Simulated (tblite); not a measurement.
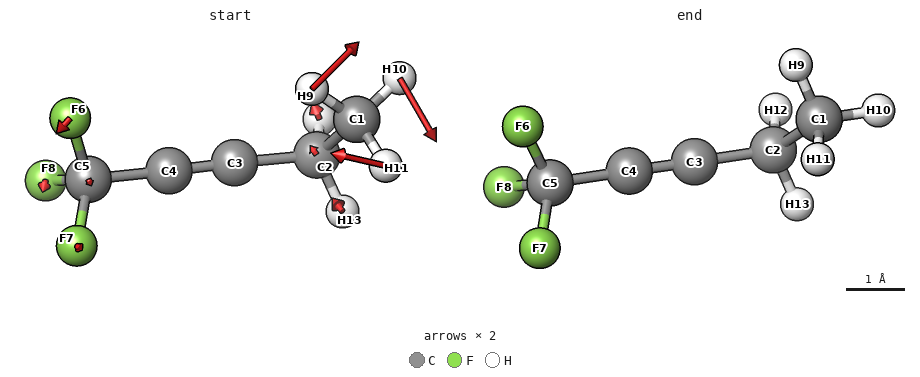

The structure of C5H5F3 before (left) and after (right) a relaxation, at one scale. The red arrows give the displacements, magnified 2 times.

A ball-and-stick model, seen from a free direction.

All numbers below come from tblite 0.8.0, GFN2-xTB geometry optimisation, gas phase. 

### What changed between the two?

The atom that moves furthest after the best rigid fit is H10 (0.66 Å). Largest moves by element: H 0.66 Å, F 0.20 Å, C 0.11 Å. Among the contacts that change: C5–F7 1.409 → 1.345 Å, C2–C3 1.495 → 1.441 Å, C1–H11 1.129 → 1.087 Å, C5–F6 1.386 → 1.344 Å. Bond angles that change, for instance: F6–C5–F8 112.5° → 106.5°, C4–C5–F6 106.8° → 112.4°, C1–C2–C3 106.5° → 111.2°. Among other motions, groups turn about C1–C2 by about 35°. After 66 geometry steps the energy has fallen by 0.469 eV. The run took 0.26 s on 1 thread of Arm Neoverse V2, with other jobs on the host.
